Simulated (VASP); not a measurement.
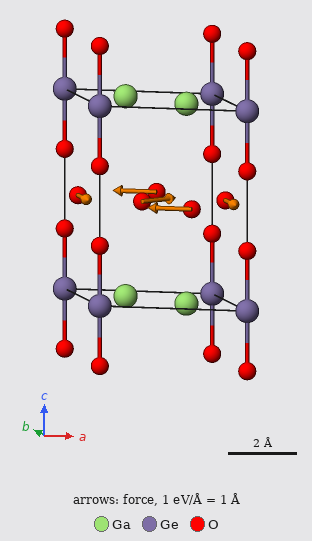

Starting geometry of a crystal of Ga2GeO5 (a generated structure, set up in P-62m) with the computed forces as orange arrows. A ball-and-stick model of the cell of the calculation, seen slightly off an axis.

The run lets cell and atoms move.

Theory: Kohn-Sham DFT of a periodic cell, PBE, VASP PAW PBE potentials, recommended in VASP.

Input
```
PREC     = Normal         # precision mode
ENCUT    = 520            # plane-wave cutoff, eV
EDIFF    = 1E-4           # SCF threshold, eV
ISMEAR   = 0              # smearing method
SIGMA    = 0.15           # smearing width, eV
LREAL    = F              # projectors in reciprocal space
LASPH    = T              # aspherical terms in the spheres
NELM     = 60             # most SCF steps
ALGO     = Fast           # electronic algorithm
ISIF     = 3              # what is computed and relaxed
LWAVE    = F              # write WAVECAR
LCHARG   = F              # write CHGCAR
GGA      = PE             # functional
IBRION   = 2              # ionic algorithm
NSW      = 24             # ionic steps
EDIFFG   = -0.08          # ionic threshold
```

Run as
```bash
cat potpaw_PBE.64/Ga_d/POTCAR potpaw_PBE.64/Ge_d/POTCAR potpaw_PBE.64/O/POTCAR > POTCAR
mpirun -np 1 vasp_std > vasp.out
```

> Is this structure relaxed? If not, where do the atoms go?

It isn't relaxed: the largest force vector, on O atoms, is 1.37 eV/Å. The atoms end up moving mostly along the starting forces (cosine between the two patterns 1.00). The largest moves relative to the cell, 0.59 Å, are those of O atoms. Ga and Ge stay in place. The drawn cell changes as follows: a = b 4.531 → 4.927 Å (+8.8 %), c 5.919 → 5.323 Å (−10.1 %); the volume changes by +6.4 %. Among the contacts that change: Ge–O 1.780 → 1.634 Å. The space group stays P-62m (No. 189). The energy falls by 274 meV per atom in 17 geometry steps. Largest force component: 1.4 eV/Å at the start, 0.065 eV/Å at the end. The pressure goes from 6.69 to 0.10 GPa. It ran on 1 thread of Intel(R) Xeon(R) Platinum 8259CL CPU @ 2.50GHz (Skylake/Cascade Lake), with other jobs on the host.

Limits of the set-up: without a dispersion correction the spacing of layers or molecules that only dispersion holds together is unreliable.

Run time: the PBE cell relaxation behind this (8 atoms in its input) took 9 min (wall time) on one MPI rank of Intel Xeon Platinum 8259CL (Skylake/Cascade Lake). The machine was shared, so the time is rough.
